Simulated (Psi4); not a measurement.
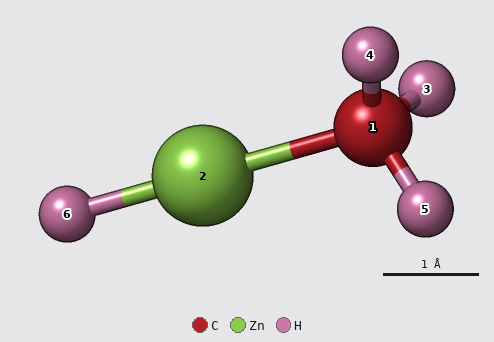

*The input geometry (ball-and-stick view, seen at a tilt; atoms are numbered from 1 in the order of the input). Sticks mark near contacts.*

Bond lengths as drawn: C–H 1.09 Å, C–Zn 1.94 Å and H–Zn 1.54 Å.

Run report: CH$_{4}$Zn, single-point calculation

System: CH$_{4}$Zn, SMILES [CH3][ZnH].
Method: B3LYP/def2-TZVPP, RKS, dispersion D4 (Psi4 1.11).

The geometry was optimised with PBE0/def2-TZVP.

### Input file (job.inp)
```
memory 3300 mb

molecule {
  0 1
  C     -0.20278462    -0.77380694    -0.88549921
  Zn     0.73360680     1.31104474     1.98356048
  H      1.26315908    -2.16898418    -1.30015047
  H     -1.96160942    -1.79382441    -0.52001672
  H     -0.47876778     0.37626337    -2.57925128
  H      1.47824204     2.97115780     4.26541422
  units bohr
  symmetry c1
}

set basis def2-TZVPP
set scf_type df
set dft_radial_points 99
set dft_spherical_points 590

E, wfn = energy('b3lyp-d4', return_wfn=True)
```

Machine: 2 threads of Intel Xeon @ 2.50GHz (Skylake/Cascade Lake), 189 GiB of memory available, shared host.

Launched with:
```bash
psi4 job.inp job.out -n 2
```

### Output
```
Psi4 1.11 release

   => Loading Basis Set <=

    Name: DEF2-TZVPP
    Role: ORBITAL
    Keyword: BASIS

   => B3LYP-D4(BJ,EEQ)ATM: Empirical Dispersion <=

        a1 =       0.408680
        a2 =       4.538071
       alp =      16.000000
        s6 =       1.000000
        s8 =       2.029294
        s9 =       1.000000
        ga =       3.000000
        gc =       2.000000
        wf =       6.000000

         ---------------------------------------------------------
                                   SCF
                              RKS Reference
                        2 Threads,   3147 MiB Core
         ---------------------------------------------------------

  ==> Geometry <==

    Molecular point group: c1
    Full point group: C1

    Geometry (in Bohr), charge = 0, multiplicity = 1:

       Center              X                  Y                   Z               Mass
    ------------   -----------------  -----------------  -----------------  -----------------
         C           -0.762671685417    -1.698114976093    -2.336795290281    12.000000000000
         ZN           0.173719734583     0.386736703907     0.532264399719    63.929142010000
         H            0.703272014583    -3.093292216093    -2.751446550281     1.007825032230
         H           -2.521496485417    -2.718132446093    -1.971312800281     1.007825032230
         H           -1.038654845417    -0.548044666093    -4.030547360281     1.007825032230
         H            0.918354974583     2.046849763907     2.814118139719     1.007825032230

  Running in c1 symmetry.

  Rotational constants: A =      5.35784  B =      0.30488  C =      0.30488 [cm^-1]
  Rotational constants: A = 160623.97149  B =   9140.12588  C =   9140.12006 [MHz]
  Nuclear repulsion =   88.967317148210384

  Charge       = 0
  Multiplicity = 1
  Electrons    = 40
  Nalpha       = 20
  Nbeta        = 20

  ==> Algorithm <==

  SCF Algorithm Type is DF.
  DIIS enabled.
  MOM disabled.
  Fractional occupation disabled.
  Guess Type is SAD.
  Energy threshold   = 1.00e-06
  Density threshold  = 1.00e-06
  Integral threshold = 1.00e-12

  ==> Primary Basis <==

  Basis Set: DEF2-TZVPP
    Blend: DEF2-TZVPP
    Number of shells: 53
    Number of basis functions: 151
    Number of Cartesian functions: 176
    Spherical Harmonics?: true
    Max angular momentum: 4

  ==> DFT Potential <==

   => LibXC <=

    Version 7.1.2

   => Composite Functional: B3LYP-D4BJEEQATM <=

    B3LYP-d4bjeeqatm Hyb-GGA Exchange-Correlation Functional

    Deriv               =              1
    GGA                 =           TRUE
    Meta                =          FALSE

    Exchange Hybrid     =           TRUE
    MP2 Hybrid          =          FALSE

   => Exchange Functionals <=

    0.0800   Slater exchange
    0.7200         Becke 88

   => Exact (HF) Exchange <=

    0.2000               HF

   => Correlation Functionals <=

    0.1900   Vosko, Wilk & Nusair (VWN5_RPA)
    0.8100   Lee, Yang & Parr

   => LibXC Density Thresholds  <==

    XC_HYB_GGA_XC_B3LYP:  1.00E-15

   => Molecular Quadrature <=

    Radial Scheme          =       TREUTLER
    Pruning Scheme         =           NONE
    Nuclear Scheme         =       TREUTLER

    Blocking Scheme        =         OCTREE
    BS radius alpha        =              1
    Pruning alpha          =              1
    Radial Points          =             99
    Spherical Points       =            590
    Total Points           =         335219
    Total Blocks           =           2455
    Max Points             =            256
    Max Functions          =            150
    Weights Tolerance      =       1.00E-15

   => Loading Basis Set <=

    Name: (DEF2-TZVPP AUX)
    Role: JKFIT
    Keyword: DF_BASIS_SCF

  ==> Integral Setup <==

  DFHelper Memory: AOs need 0.077 GiB; user supplied 1.272 GiB.
  SCF_SUBTYPE=INCORE selected. In-core MEM_DF algorithm will be used.
  Using in-core AOs.

  ==> MemDFJK: Density-Fitted J/K Matrices <==

    J tasked:                   Yes
    K tasked:                   Yes
    wK tasked:                   No
    Memory [MiB]:              1302
    Algorithm:                 Core
    Schwarz Cutoff:           1E-12
    Mask sparsity (%):       1.8947
    Fitting Condition:        1E-10

   => Auxiliary Basis Set <=

  Basis Set: (DEF2-TZVPP AUX)
    Blend: DEF2-UNIVERSAL-JKFIT
    Number of shells: 107
    Number of basis functions: 411
    Number of Cartesian functions: 546
    Spherical Harmonics?: true
    Max angular momentum: 6

  Cached 100.0% of DFT collocation blocks in 1.033 [GiB].

  Minimum eigenvalue in the overlap matrix is 5.2918203823E-04.
  Reciprocal condition number of the overlap matrix is 7.2498840393E-05.
    Using symmetric orthogonalization.

  ==> Pre-Iterations <==

  SCF Guess: Superposition of Atomic Densities via on-the-fly atomic UHF (no occupation information).

   -------------------------
    Irrep   Nso     Nmo
   -------------------------
     A        151     151
   -------------------------
    Total     151     151
   -------------------------

  ==> Iterations <==

                           Total Energy        Delta E     RMS |[F,P]|

   @DF-RKS iter SAD: -1816.79839872877164   -1.81680e+03   0.00000e+00
   @DF-RKS iter   1: -1817.18256189990052   -3.84163e-01   2.77521e-02 ADIIS/DIIS
   @DF-RKS iter   2: -1770.22577999949954    4.69568e+01   6.24453e-02 ADIIS/DIIS
   @DF-RKS iter   3: -1819.57949191861417   -4.93537e+01   7.44270e-03 ADIIS/DIIS
   @DF-RKS iter   4: -1819.78501677567397   -2.05525e-01   4.31507e-03 ADIIS/DIIS
   @DF-RKS iter   5: -1819.95256301957465   -1.67546e-01   1.08719e-03 ADIIS/DIIS
   @DF-RKS iter   6: -1819.96542278345009   -1.28598e-02   2.66676e-04 ADIIS/DIIS
   @DF-RKS iter   7: -1819.96617580056977   -7.53017e-04   4.56935e-05 DIIS
   @DF-RKS iter   8: -1819.96618793280459   -1.21322e-05   4.85004e-06 DIIS
   @DF-RKS iter   9: -1819.96618808977860   -1.56974e-07   6.88300e-07 DIIS
  Energy and wave function converged.

  ==> Post-Iterations <==

   Electrons on quadrature grid:
      Ntotal   =   39.9999997476 ; deviation = -2.524e-07

    Orbital Energies [Eh]
    ---------------------

    Doubly Occupied:

       1A   -347.269882     2A    -42.223146     3A    -37.202221
       4A    -37.202221     5A    -37.199718     6A    -10.145417
       7A     -4.832624     8A     -3.224494     9A     -3.224494
      10A     -3.218620    11A     -0.673266    12A     -0.510270
      13A     -0.503557    14A     -0.503555    15A     -0.501906
      16A     -0.501905    17A     -0.384833    18A     -0.384830
      19A     -0.334848    20A     -0.268879

    Virtual:

      21A     -0.019826    22A     -0.019820    23A      0.004459
      24A      0.080956    25A      0.096831    26A      0.110830
      27A      0.110834    28A      0.179736    29A      0.202658
      30A      0.202688    31A      0.222293    32A      0.222296
      33A      0.250790    34A      0.259132    35A      0.259179
      36A      0.308116    37A      0.315109    38A      0.315200
      39A      0.406038    40A      0.465075    41A      0.465080
      42A      0.497472    43A      0.609938    44A      0.647523
      45A      0.665604    46A      0.665683    47A      0.884430
      48A      0.919391    49A      0.919426    50A      0.921580
      51A      0.966214    52A      0.966268    53A      0.996074
      54A      0.996094    55A      1.117827    56A      1.125519
      57A      1.125551    58A      1.160976    59A      1.220916
      60A      1.220978    61A      1.416495    62A      1.446284
      63A      1.446298    64A      1.475305    65A      1.475381
      66A      1.528021    67A      1.578975    68A      1.834794
      69A      1.834959    70A      2.031331    71A      2.309883
      72A      2.314088    73A      2.314154    74A      2.534227
      75A      2.534256    76A      2.608197    77A      2.692540
      78A      2.778876    79A      2.778885    80A      2.819102
      81A      2.883265    82A      2.904179    83A      2.904184
      84A      3.058441    85A      3.058479    86A      3.207573
      87A      3.207584    88A      3.245935    89A      3.245942
      90A      3.327348    91A      3.372855    92A      3.396195
      93A      3.396202    94A      3.491381    95A      3.491386
      96A      3.623557    97A      3.740972    98A      3.755789
      99A      3.755844   100A      3.833278   101A      3.833312
     102A      3.853472   103A      3.854425   104A      3.864916
     105A      3.909835   106A      3.909939   107A      3.989963
     108A      3.990031   109A      4.104434   110A      4.110692
     111A      4.110723   112A      4.121770   113A      4.193049
     114A      4.239672   115A      4.239746   116A      4.350782
     117A      4.528556   118A      4.552503   119A      4.552554
     120A      4.788607   121A      4.788629   122A      4.932757
     123A      4.932774   124A      5.015324   125A      5.058442
     126A      5.102646   127A      5.102673   128A      5.126166
     129A      5.155868   130A      5.329297   131A      5.329317
     132A      5.526118   133A      5.561753   134A      5.561847
     135A     14.226184   136A     14.226184   137A     14.230628
     138A     14.230651   139A     14.234650   140A     14.234651
     141A     14.244054   142A     14.244054   143A     14.286359
     144A     14.983899   145A     14.984055   146A     15.003510
     147A     15.003524   148A     15.065125   149A     15.065141
     150A     15.214244   151A     23.298335

    Final Occupation by Irrep:
              A
    DOCC [    20 ]
    NA   [    20 ]
    NB   [    20 ]

  @DF-RKS Final Energy: -1819.96618808977860

   => Energetics <=

    Nuclear Repulsion Energy =             88.9673171482103839
    One-Electron Energy =               -2712.9283078239045608
    Two-Electron Energy =                 866.8710474507390700
    DFT Exchange-Correlation Energy =     -62.8722750788708140
    Empirical Dispersion Energy =          -0.0039697859526672
    VV10 Nonlocal Energy =                  0.0000000000000000
    Total Energy =                      -1819.9661880897785977

Computation Completed

Properties will be evaluated at   0.000000,   0.000000,   0.000000 [a0]

Properties computed using the SCF density matrix

 Multipole Moments:

 ------------------------------------------------------------------------------------
     Multipole            Electronic (a.u.)      Nuclear  (a.u.)        Total (a.u.)
 ------------------------------------------------------------------------------------

 L = 1.  Multiply by 2.5417464519 to convert [e a0] to [Debye]
 Dipole X            :          1.2521100           -1.3029624           -0.0508524
 Dipole Y            :          2.7855335           -2.8992083           -0.1136748
 Dipole Z            :          3.8361285           -3.9920283           -0.1558998
 Magnitude           :                                                    0.1995312

 ------------------------------------------------------------------------------------

	total time  =         80 seconds =       1.33 minutes

    Psi4 run time: 0:01:21.09
```

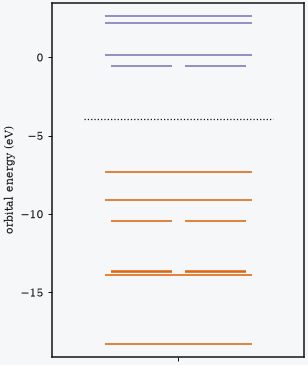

*Orbital energies near the frontier; the dotted line parts filled from empty levels, and levels within 0.02 eV of each other stand side by side.*

Highest filled −7.32 eV, lowest empty −0.54 eV, 6.78 eV apart.

### Results in brief

```tsv
quantity	value
outcome	converged
total energy	−1819.966188 hartree
dispersion energy	−0.003970 hartree
basis functions	151
HOMO	−7.32 eV
LUMO	−0.54 eV
dipole moment	0.51 D
wall time	86 s (CPU time 1.9 min)
peak memory	1.4 GiB
```
